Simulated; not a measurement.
# Calculations on C2H7Al

**1. Relaxation**

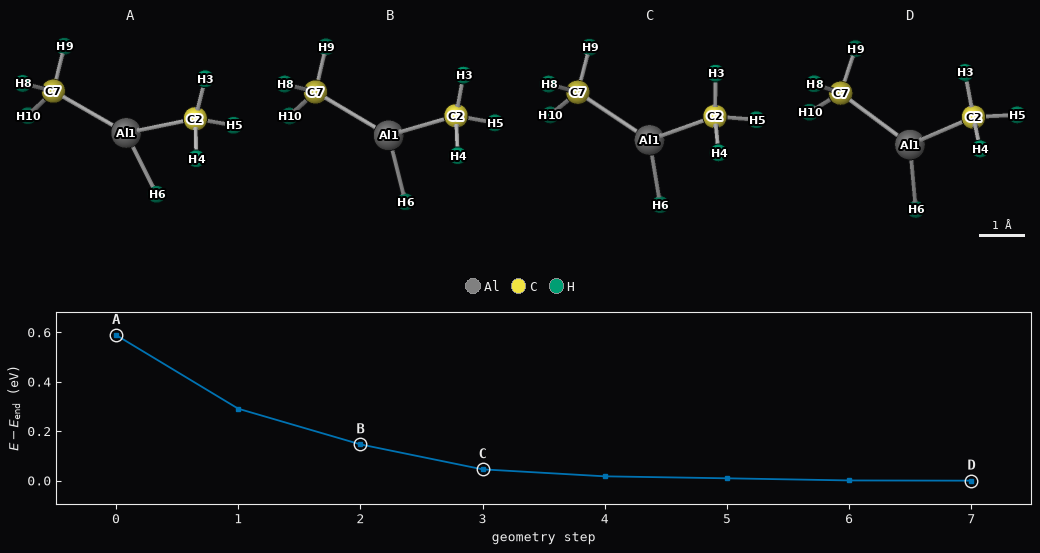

Frames of a relaxation of C₂H₇Al, marked on the history of the run. A ball-and-stick model, seen at a tilt.

The run was meant to prepare an end point of a later path (reaction) calculation, from a guessed geometry; whether the relaxed structure still is that end point isn't judged here.

Level of theory: RKS BLYP-D4/def2-SVPD.

Input file:
```yaml
crystal:
  periodic: [false, false, false]
  atoms:
    - { symbol: Al, position_ang: [0.249554, 0.020582, -0.029369] }
    - { symbol: C, position_ang: [0.979324, -0.020677, 1.779706] }
    - { symbol: H, position_ang: [0.426134, -0.111508, 2.736095] }
    - { symbol: H, position_ang: [1.735344, -0.834081, 1.737465] }
    - { symbol: H, position_ang: [1.580625, 0.916723, 1.825456] }
    - { symbol: H, position_ang: [1.742328, 0.121885, -0.45646] }
    - { symbol: C, position_ang: [-1.502203, -0.014785, -0.92105] }
    - { symbol: H, position_ang: [-2.013757, -0.986151, -0.753946] }
    - { symbol: H, position_ang: [-2.174154, 0.763578, -0.50272] }
    - { symbol: H, position_ang: [-1.439095, 0.144435, -2.014878] }
basis:
  gaussian: { orbitals: def2-SVPD }
hamiltonian:
  xc: blyp
  dispersion: d4
relax:
  f_tol: 0.03
  max_steps: 50
```

Command:
```bash
dft run input.yaml --threads 4 --pin off --max-ram 5120MiB --backend cpu --events-out ev --progress --plain --runs-dir out
```

**Describe the path.**

After 7 geometry steps the energy has fallen by 0.589 eV. The largest force component goes from 1.6 to 0.0099 eV/Å. The largest move after the best rigid fit is that of H6, 0.75 Å. By element the largest moves are H 0.75 Å, Al 0.29 Å, C 0.19 Å. Near-neighbour distances that change, for instance: Al1–H6 1.556 → 1.600 Å, Al1–C2 1.951 → 1.975 Å, Al1–C7 1.966 → 1.974 Å. Bond angles that change, for instance: C2–Al1–H6 84.1° → 118.7°, C2–Al1–C7 138.9° → 120.8°, H6–Al1–C7 137.0° → 120.5°. The run took 8.6 s on 4 threads of Arm Neoverse V2, with other jobs on the host, peak memory 0.14 GiB. From step 0 to 2: H6 moves most (0.39 Å), energy −0.443 eV. From step 2 to 3: H3 moves most (0.20 Å), energy −0.101 eV. From step 3 to 7: H3 moves most (0.27 Å), energy −0.046 eV.

**2. Relaxation**

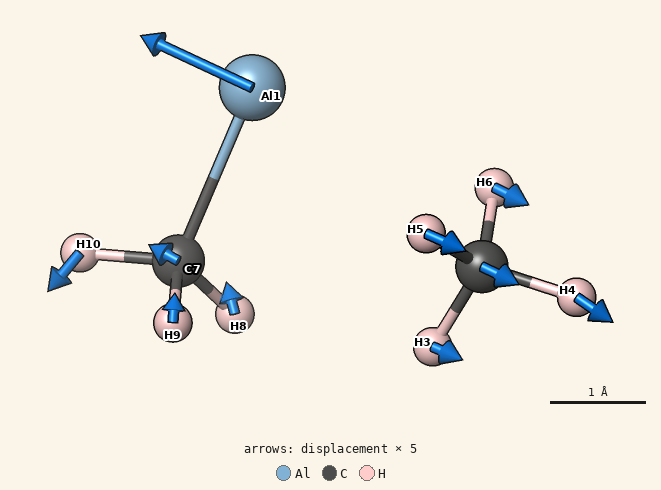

A relaxation of C2H7Al. The starting structure is drawn; blue arrows show the displacements, 5 times their true length. The two geometries are superimposed by the best rigid fit.

Style: ball-and-stick. Shown at a tilt.

The run was meant to prepare an end point of a later path (reaction) calculation, from a guessed geometry; whether the relaxed structure still is that end point isn't judged here.

All numbers below come from RKS BLYP-D4/def2-SVPD. Settings: no spin polarisation; force threshold 0.03 eV/Å; at most 50 steps.

> Atoms of which element are displaced furthest, and by how much?

Aluminium: up to 0.28 Å, against 0.11 Å for hydrogen.

> What happened in the run?

Over 4 accepted moves (5 points after the start) the energy falls by 0.028 eV. The largest force component goes from 0.16 to 0.012 eV/Å. The line search rejected the trial step at point 2 of the run, counted from 0. The atom that moves furthest after the best rigid fit is the Al atom (0.28 Å). By element the largest moves are Al 0.28 Å, H 0.11 Å, C 0.10 Å. The run took 6.4 s on 4 threads of Arm Neoverse V2, on a shared host, peak memory 0.14 GiB.

Limits of the set-up: the start holds two separate molecules, 2.6 Å apart at their closest, whose relative position is a soft coordinate.

**3. Path**

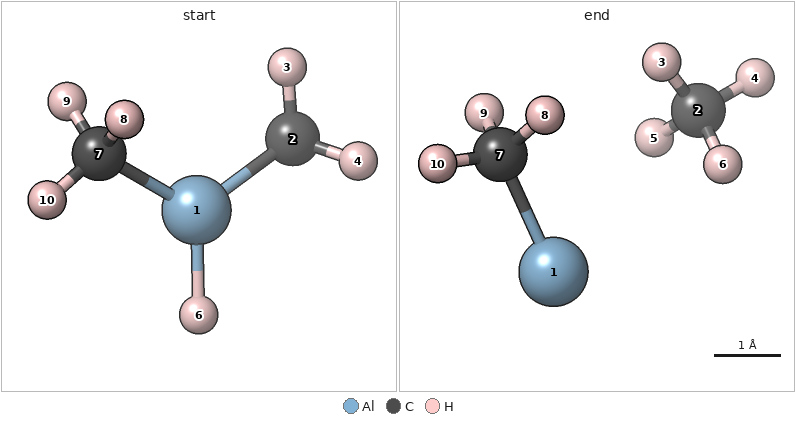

The two relaxed end points of a path for C₂H₇Al. The picture is a ball-and-stick view, seen at a tilt.

The calculation used an electronic-structure code, RKS BLYP-D4/def2-SVPD.

Run with 9 movable images; climbing image; force threshold 0.05 eV/Å; iteration limit 60.

Start:
```xyz
10

Al    0.5043    0.0502   -0.1627
C     0.9259   -0.0217    1.7649
H     0.0362   -0.1388    2.4156
H     1.6212   -0.8565    1.9976
H     1.4532    0.9011    2.0906
H     1.7092    0.1650   -1.2087
C    -1.3654   -0.0110   -0.7925
H    -1.8467   -0.9721   -0.5086
H    -1.9761    0.7805   -0.3075
H    -1.4779    0.1032   -1.8884
```

End:
```xyz
10

Al    0.3347    0.7790   -1.6914
C     1.1817   -0.1929    1.6081
H     0.1784   -0.6492    1.6598
H     1.7494   -0.4324    2.5240
H     1.0842    0.9039    1.5169
H     1.7269   -0.5906    0.7324
C    -1.3968    0.1443   -0.8632
H    -1.3519   -0.9239   -0.5528
H    -1.6760    0.7272    0.0432
H    -2.2466    0.2345   -1.5766
```

**What barrier does the band find between them, and by what path?**

The energy climbs by 64.9 kcal/mol to image 6 and then falls by 46.0 kcal/mol, so the end point sits at +19.0 kcal/mol. Breaking: Al1–C2 (1.97 → 2.35 at the top → 3.54 Å), Al1–H6 (1.60 → 1.59 at the top → 3.11 Å). Forming: C2–H6 (3.08 → 1.82 at the top → 1.11 Å). The band converged in 20 iterations, with a climbing image at the top.

Energies of the converged images:

```csv
image,path (Å),E (kcal/mol)
0,0.00,0.0
1,0.62,0.0
2,1.23,0.0
3,1.85,0.7
4,2.47,7.4
5,3.08,33.0
6,3.70,64.9
7,4.35,32.0
8,5.00,19.4
9,5.65,19.0
10,6.29,19.0
```

The geometry at the top of the path:

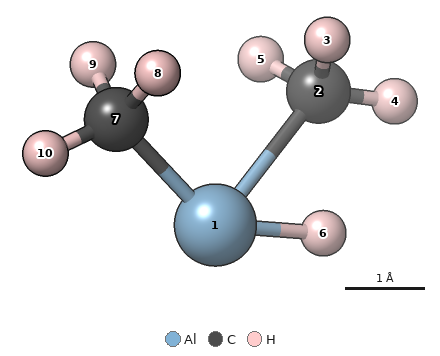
